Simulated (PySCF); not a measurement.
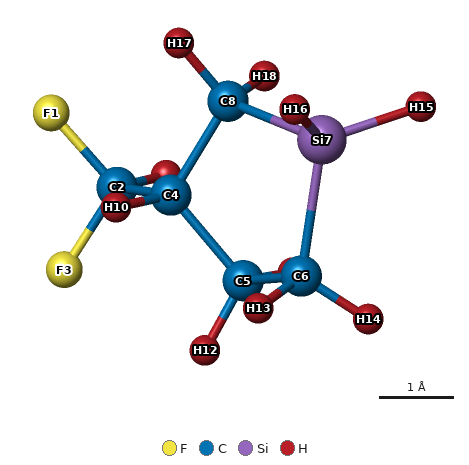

The input geometry (ball-and-stick view, seen at a tilt; atoms are numbered from 1 in the order of the input). Bond lengths as drawn: C–C 1.52 to 1.53 Å, C–F 1.36 Å, C–H 1.09 to 1.10 Å, C–Si 1.91 Å and H–Si 1.46 Å.

## Excited-state calculation, with input and output: C5H10F2Si

The run: excited-state calculation of C5H10F2Si, SMILES FC(F)[C@H]1CC[SiH2]C1. Method and program: TDDFT CAM-B3LYP/def2-SVPD, vertical, gas phase, core orbitals frozen in the response (PySCF 2.14.0).

The geometry comes from this level: GFN2-xTB. It belongs to a series of runs on one base structure; here: H on C replaced by CHF2.

### Output
```
coarse grid: 15432 points
cycle   1  E = -685.0220352225  dE =  1.053e+00  |g| = 7.215e-01  |ddm| = 6.200e+00
cycle   2  E = -685.0010015801  dE =  2.103e-02  |g| = 8.625e-01  |ddm| = 1.693e+00
cycle   3  E = -685.1240319500  dE = -1.230e-01  |g| = 5.709e-02  |ddm| = 8.899e-01
cycle   4  E = -685.1245230121  dE = -4.911e-04  |g| = 3.032e-02  |ddm| = 1.174e-01
cycle   5  E = -685.1247211455  dE = -1.981e-04  |g| = 6.565e-03  |ddm| = 5.006e-02
cycle   6  E = -685.1247321856  dE = -1.104e-05  |g| = 1.104e-03  |ddm| = 1.709e-02
cycle   7  E = -685.1247325357  dE = -3.501e-07  |g| = 2.351e-04  |ddm| = 3.136e-03
final grid: 144896 points
cycle   8  E = -685.2256445046  dE = -4.071e-05  |g| = 4.665e-03  |ddm| = 1.001e-01
cycle   9  E = -685.2256434062  dE =  1.098e-06  |g| = 5.504e-03  |ddm| = 1.513e-02
cycle  10  E = -685.2256490949  dE = -5.689e-06  |g| = 3.074e-04  |ddm| = 6.053e-03
cycle  11  E = -685.2256491084  dE = -1.347e-08  |g| = 1.944e-04  |ddm| = 8.383e-04
cycle  12  E = -685.2256491167  dE = -8.319e-09  |g| = 3.111e-05  |ddm| = 3.397e-04
cycle  13  E = -685.2256491170  dE = -2.606e-10  |g| = 7.655e-06  |ddm| = 8.914e-05
```

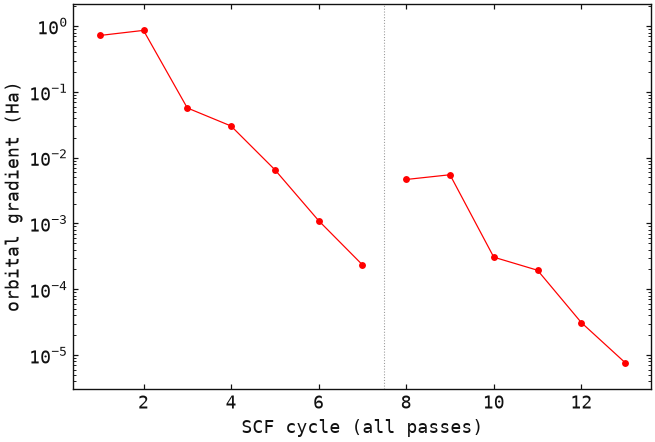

Convergence of the self-consistent field: orbital gradient against the SCF cycle. The dotted line marks the change from a coarse to the final integration grid. The first 7 cycles use a coarse grid, the final grid takes over at cycle 8, and the field converges after 13 cycles in all.

```
converged SCF energy = -685.2256491170

Static polarisability (au): isotropic 83.724, principal 73.151 82.783 95.238

Singlet excitations
state   eV       nm        f      main configurations
  1   7.8711    157.5   0.01023   H->L 0.85
  2   8.0966    153.1   0.08652   H->L+1 0.85
  3   8.3193    149.0   0.06353   H-1->L+1 0.65
  4   8.3765    148.0   0.01479   H-1->L 0.76
  5   8.5593    144.9   0.00211   H-2->L+1 0.41, H->L+4 0.19, H->L+7 0.17
  6   8.7233    142.1   0.00159   H-2->L+1 0.43, H->L+4 0.19, H->L+3 0.13
  7   8.8691    139.8   0.02105   H-2->L 0.57, H->L+2 0.14
  8   8.9124    139.1   0.02815   H->L+2 0.51, H->L+7 0.11, H-2->L 0.10

Triplet excitations (Tamm-Dancoff, eV): 7.3947 7.6377 7.8886
```

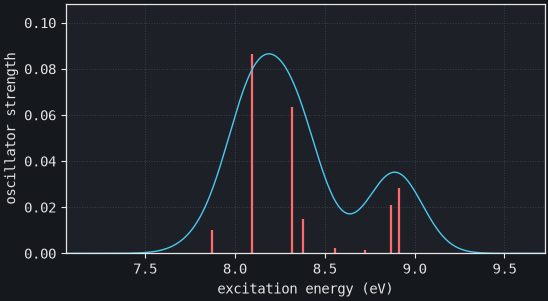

Computed excitations as sticks (degenerate states added up, dark ones marked on the axis), with a Gaussian envelope of 0.35 eV full width at half maximum, scaled to the tallest. Of the 8 states the lowest lies at 7.87 eV (f = 0.010); the strongest line is at 8.10 eV, or 153 nm (f = 0.087).

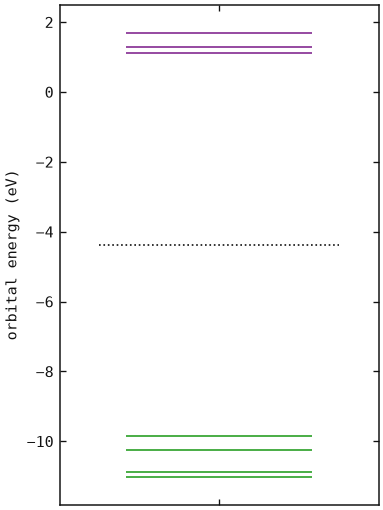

Orbital energies near the frontier; the dotted line parts filled from empty levels, and levels within 0.02 eV of each other stand side by side. Highest filled −9.86 eV, lowest empty 1.11 eV, 10.97 eV apart.

The run was set up as follows.

### Input
```
{"job": {"kind": "uv", "xc": "CAM-B3LYP", "basis": "def2-SVPD", "nstates": 8, "ntriplets": 3}, "charge": 0, "multiplicity": 1}
F      2.615812    -0.377248     1.538470
C      2.114732     0.157472     0.395732
F      2.674502     1.390976     0.290984
C      0.598073     0.239567     0.446664
C      0.029514     0.878155    -0.822223
C     -1.495911     0.782985    -0.746731
Si    -1.839044    -0.917008     0.049208
C     -0.026990    -1.148382     0.602672
H      2.489327    -0.448052    -0.445018
H      0.332473     0.859701     1.309258
H      0.390199     0.320216    -1.690195
H      0.367433     1.911053    -0.923283
H     -1.879570     1.586266    -0.117254
H     -1.938862     0.917770    -1.730981
H     -2.255425    -1.939895    -0.912146
H     -2.770821    -0.839662     1.175305
H      0.095802    -1.514961     1.619264
H      0.489998    -1.852638    -0.051381
```

The first line tells a small driver script what to run in PySCF; the rest is the geometry in Å.

Launched with:
```bash
OMP_NUM_THREADS=1 python <driver script> task.json out
```

### Summary

| quantity | value |
| --- | --- |
| outcome | converged |
| total energy | −685.225649 hartree |
| HOMO | −9.86 eV |
| LUMO | 1.11 eV |
| dipole moment | 2.37 D |
| mean polarisability | 83.72 a.u. |
| lowest singlet excitation | 7.87 eV |
| hardware | 1 CPU thread, shared host |
| wall time | 2.2 min |
| peak memory | 1.2 GiB |

Hardware: one thread of Arm Neoverse N1. The machine was shared with other jobs.
